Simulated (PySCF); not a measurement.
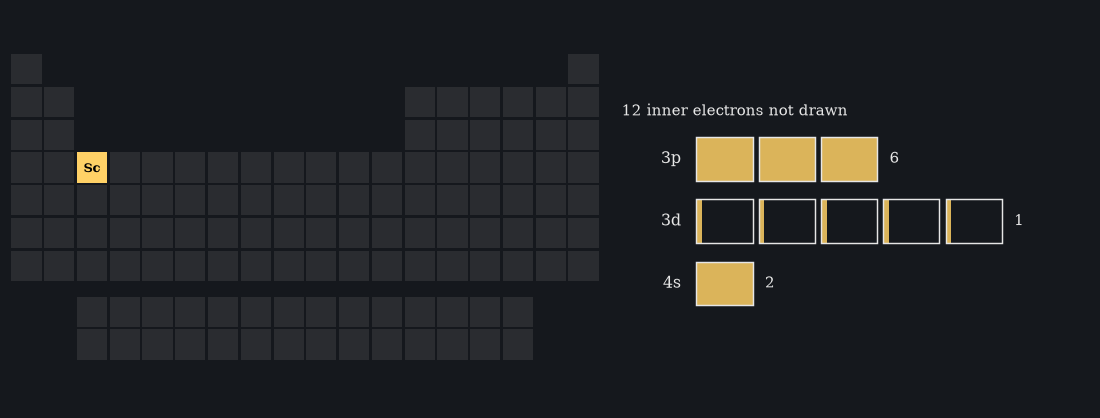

Figure 1. Left, the place of scandium in the periodic table; right, the outer shells of the nominal configuration: a box for each of the 2l + 1 orbitals, shaded by the share of the shell that is filled, with the electron count at the right.

# Sc: atomic calculation

- system: Sc, configuration 1s2 2s2 2p6 3s2 3p6 3d1 4s2, multiplicity 2.
- method: unrestricted HF, x2c-SVPall, spin-free X2C-1e, Gaussian nucleus (PySCF)

## Input file
```python
from pyscf import gto, scf, dft, mp, cc
import basis_set_exchange as bse
mol = gto.M(atom="Sc 0 0 0", charge=0, spin=1, symmetry="D2h",
            basis=gto.basis.parse(bse.get_basis("x2c-SVPall", elements=["Sc"], fmt="nwchem", header=False)),
            nucmod="G")
mf = scf.UHF(mol).sfx2c1e()
mf.irrep_nelec = {'Ag': (4, 4), 'B1g': (1, 0), 'B1u': (2, 2), 'B2u': (2, 2), 'B3u': (2, 2)}
mf.kernel()
```

The script is an equivalent of what the driver set up; the driver computed the properties (radii, ⟨L²⟩, response) afterwards. It also set what the script leaves out: max_cycle = 50, level_shift = 0.5, guess = minao. It held the occupations shell by shell, which the script's counts by irreducible representation don't always enforce.

Hardware: 1 thread of Arm Neoverse V2, 23 GiB of memory available, shared host.

Launched within a batch (the task file carries these settings):
```bash
OMP_NUM_THREADS=1 python <driver script> TASK.json OUT
```

## The program's output (extracts)
```
damping factor = 0
level_shift factor = 0.5
DIIS = <class 'pyscf.scf.diis.CDIIS'>
diis_start_cycle = 1
diis_space = 10
diis_damp = 0
SCF conv_tol = 1e-09
SCF conv_tol_grad = None
number electrons alpha = 11  beta = 10
irrep_nelec {'Ag': (4, 4), 'B1g': (1, 0), 'B2g': (0, 0), 'B3g': (0, 0), 'Au': (0, 0), 'B1u': (2, 2), 'B2u': (2, 2), 'B3u': (2, 2)}
alpha HOMO (B1g) = 0.453451427849001  LUMO (B2u) = 0.423757694301305

WARN: HOMO 0.453451427849001 >= LUMO 0.423757694301305

cycle= 1 E= -763.151373705768  delta_E= -0.246  |g|= 0.0999  |ddm|= 0.911
alpha HOMO (Ag) = -0.214834157784175  LUMO (Ag) = 0.594542410450805
  HOMO = -0.203276625966  LUMO = 0.594542410451  gap/eV = 21.70976
cycle= 2 E= -763.157952083435  delta_E= -0.00658  |g|= 0.0411  |ddm|= 0.15
alpha HOMO (Ag) = -0.216408312864063  LUMO (Ag) = 0.594186997118123
  HOMO = -0.20500372648  LUMO = 0.594186997118  gap/eV = 21.74709
cycle= 3 E= -763.160104287995  delta_E= -0.00215  |g|= 0.0221  |ddm|= 0.103
alpha HOMO (Ag) = -0.215394535072014  LUMO (Ag) = 0.59468683611126
  HOMO = -0.204264693082  LUMO = 0.594686836111  gap/eV = 21.74058
cycle= 4 E= -763.161227049913  delta_E= -0.00112  |g|= 0.0136  |ddm|= 0.0925
alpha HOMO (Ag) = -0.215558800043391  LUMO (Ag) = 0.594721922811976
  HOMO = -0.204494325739  LUMO = 0.594721922812  gap/eV = 21.74778
cycle= 5 E= -763.16175800562  delta_E= -0.000531  |g|= 0.00866  |ddm|= 0.0744
alpha HOMO (Ag) = -0.216359541584799  LUMO (Ag) = 0.594398525431837
  HOMO = -0.204995353777  LUMO = 0.594398525432  gap/eV = 21.75262
cycle= 6 E= -763.161988397684  delta_E= -0.00023  |g|= 0.00561  |ddm|= 0.0528
alpha HOMO (Ag) = -0.216563517301726  LUMO (Ag) = 0.59433446521257
  HOMO = -0.205109288424  LUMO = 0.594334465213  gap/eV = 21.75397
cycle= 7 E= -763.162089917384  delta_E= -0.000102  |g|= 0.00377  |ddm|= 0.0355
alpha HOMO (Ag) = -0.217242387305296  LUMO (Ag) = 0.5939800839589
  HOMO = -0.205407911345  LUMO = 0.593980083959  gap/eV = 21.75246
cycle= 8 E= -763.162142504493  delta_E= -5.26e-05  |g|= 0.00248  |ddm|= 0.0253
alpha HOMO (Ag) = -0.217241071130779  LUMO (Ag) = 0.593967315177781
  HOMO = -0.205421056211  LUMO = 0.593967315178  gap/eV = 21.75247
cycle= 9 E= -763.162168633817  delta_E= -2.61e-05  |g|= 0.00171  |ddm|= 0.0169
alpha HOMO (Ag) = -0.217469191859296  LUMO (Ag) = 0.59377501752746
  HOMO = -0.205479766398  LUMO = 0.593775017527  gap/eV = 21.74883
cycle= 10 E= -763.162184483448  delta_E= -1.58e-05  |g|= 0.0012  |ddm|= 0.0122
alpha HOMO (Ag) = -0.217470069852339  LUMO (Ag) = 0.593752116757618
  HOMO = -0.205507056771  LUMO = 0.593752116758  gap/eV = 21.74895
cycle= 11 E= -763.16219185055  delta_E= -7.37e-06  |g|= 0.000853  |ddm|= 0.00781
alpha HOMO (Ag) = -0.217453855887064  LUMO (Ag) = 0.593709119587604
  HOMO = -0.205495118682  LUMO = 0.593709119588  gap/eV = 21.74746
cycle= 12 E= -763.162195839681  delta_E= -3.99e-06  |g|= 0.000582  |ddm|= 0.00555
alpha HOMO (Ag) = -0.217445763504526  LUMO (Ag) = 0.593692082723967
  HOMO = -0.20552585927  LUMO = 0.593692082724  gap/eV = 21.74783
cycle= 13 E= -763.162197593088  delta_E= -1.75e-06  |g|= 0.0004  |ddm|= 0.00354
alpha HOMO (Ag) = -0.217441104575067  LUMO (Ag) = 0.593679386101741
  HOMO = -0.205522706714  LUMO = 0.593679386102  gap/eV = 21.74740
cycle= 14 E= -763.162198351296  delta_E= -7.58e-07  |g|= 0.00027  |ddm|= 0.00228
alpha HOMO (Ag) = -0.217452442077776  LUMO (Ag) = 0.593679317303782
  HOMO = -0.205534768699  LUMO = 0.593679317304  gap/eV = 21.74772
cycle= 15 E= -763.162198652939  delta_E= -3.02e-07  |g|= 0.000171  |ddm|= 0.00139
alpha HOMO (Ag) = -0.217451671072727  LUMO (Ag) = 0.593680057744159
  HOMO = -0.205531490566  LUMO = 0.593680057744  gap/eV = 21.74765
cycle= 16 E= -763.162198774171  delta_E= -1.21e-07  |g|= 0.000109  |ddm|= 0.000858
alpha HOMO (Ag) = -0.217450665245133  LUMO (Ag) = 0.593680660864544
  HOMO = -0.205531884195  LUMO = 0.593680660865  gap/eV = 21.74768
cycle= 17 E= -763.162198824707  delta_E= -5.05e-08  |g|= 6.92e-05  |ddm|= 0.000543
alpha HOMO (Ag) = -0.217450902045252  LUMO (Ag) = 0.593681434435773
  HOMO = -0.205531475514  LUMO = 0.593681434436  gap/eV = 21.74769
cycle= 18 E= -763.162198844019  delta_E= -1.93e-08  |g|= 4.32e-05  |ddm|= 0.000332
alpha HOMO (Ag) = -0.217450181939558  LUMO (Ag) = 0.593682716871772
  HOMO = -0.205531190658  LUMO = 0.593682716872  gap/eV = 21.74772
cycle= 19 E= -763.162198851251  delta_E= -7.23e-09  |g|= 2.63e-05  |ddm|= 0.000198
alpha HOMO (Ag) = -0.217449892148391  LUMO (Ag) = 0.59368305755381
  HOMO = -0.205531307184  LUMO = 0.593683057554  gap/eV = 21.74773
cycle= 20 E= -763.162198853851  delta_E= -2.6e-09  |g|= 1.62e-05  |ddm|= 0.000118
alpha HOMO (Ag) = -0.217449897508453  LUMO (Ag) = 0.593683405339102
  HOMO = -0.205531332129  LUMO = 0.593683405339  gap/eV = 21.74774
cycle= 21 E= -763.162198854782  delta_E= -9.31e-10  |g|= 9.68e-06  |ddm|= 6.92e-05
converged SCF energy = -763.162198854782  <S^2> = 0.76216121  2S+1 = 2.0121245
```

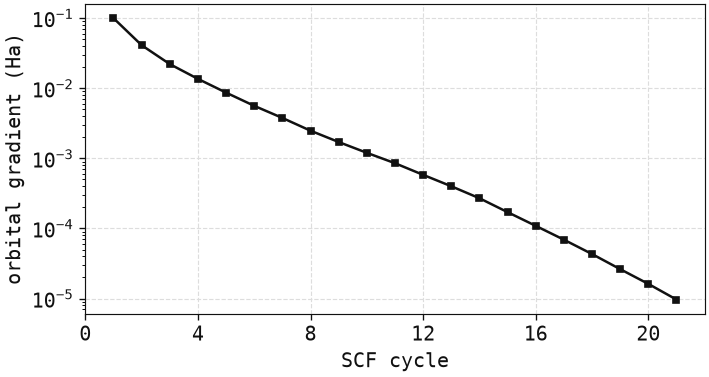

Figure 2. Convergence: orbital gradient against the SCF cycle. The residual falls at every step. It goes from 0.10 to 9.7×10⁻⁶ in 21 steps.

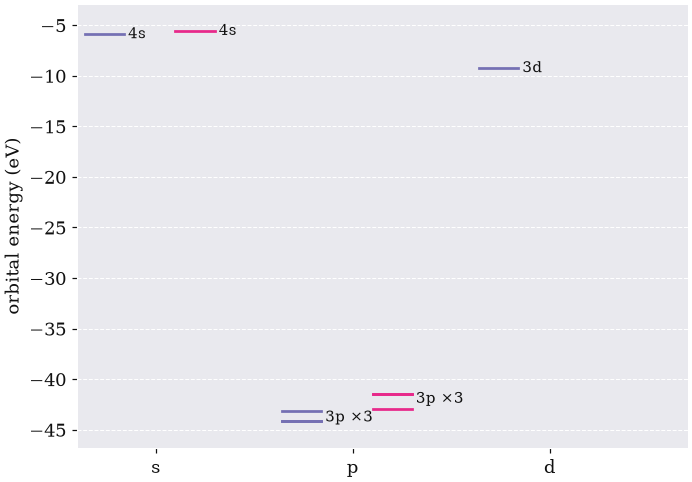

Figure 3. Orbital energies of the mean field, from the top down to −44.1 eV, by angular momentum, α spin at the left of each column and β at the right; ×n counts the orbitals under one label. The highest filled orbital is 4s β at −5.59 eV, the lowest empty one s α at 16.2 eV.

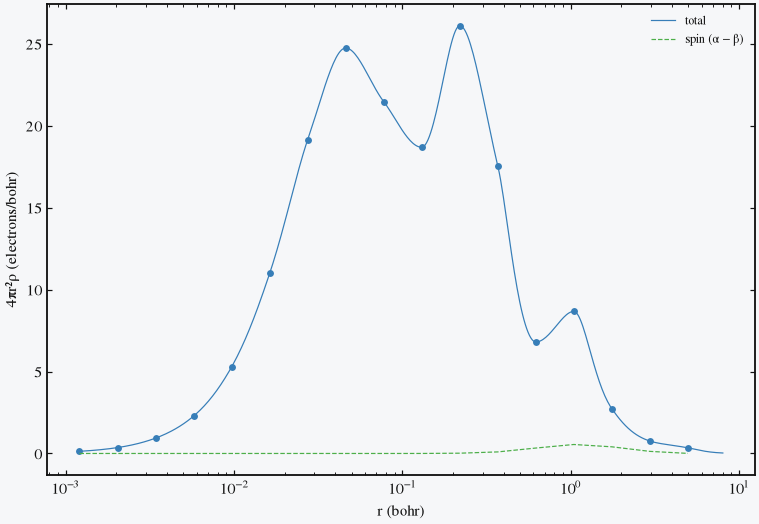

Figure 4. Spherically averaged radial density 4πr²ρ of the mean field and its spin part; markers are the stored points, which are sparse, and the line is a monotone interpolation between them. The largest stored value is 26.1 electrons/bohr at r = 0.22 bohr. Root-mean-square radii of the shells: 2p 0.340, 2s 0.370, 3s 1.15, 3p 1.27, 3d 1.93, 4s 4.23 bohr.

## Summary

- outcome: converged
- total energy: −763.162199 hartree
- ⟨S²⟩: 0.762
- ⟨L²⟩: 6.05
- SCF iterations: 21

## Remarks

Caveats: level shift left on, which raises the virtual orbital energies.

Timing: the PySCF run behind this took 0.15 s of wall time on one thread of Arm Neoverse V2. The machine was shared, so the time is rough. Work shared with other runs, such as the integrals, isn't counted.
